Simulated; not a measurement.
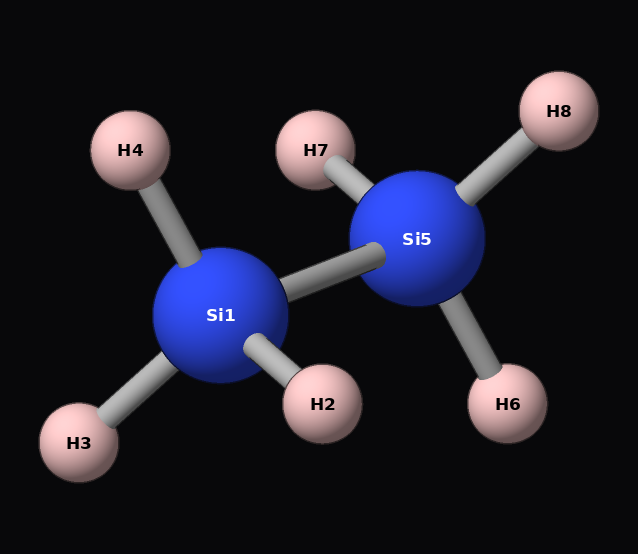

The questions are on Mulliken charges. The computed structure is the end point of a PBE0-D4/def2-TZVP optimisation. Method: RKS PBE0-D4/def2-TZVP.

Give the Mulliken charges atom by atom.

```csv
atom,value (e)
Si1,0.03
H2,−0.01
H3,−0.01
H4,−0.01
Si5,0.03
H6,−0.01
H7,−0.01
H8,−0.01
```

Mulliken values depend strongly on the basis set and can even reverse the polarity of a bond.

Time and hardware: the PBE0-D4/def2-TZVP vibrational analysis behind this (8 atoms in its input) needed 16 s on 8 threads of Arm Neoverse V1. The host was shared with other jobs. The program was a development build.
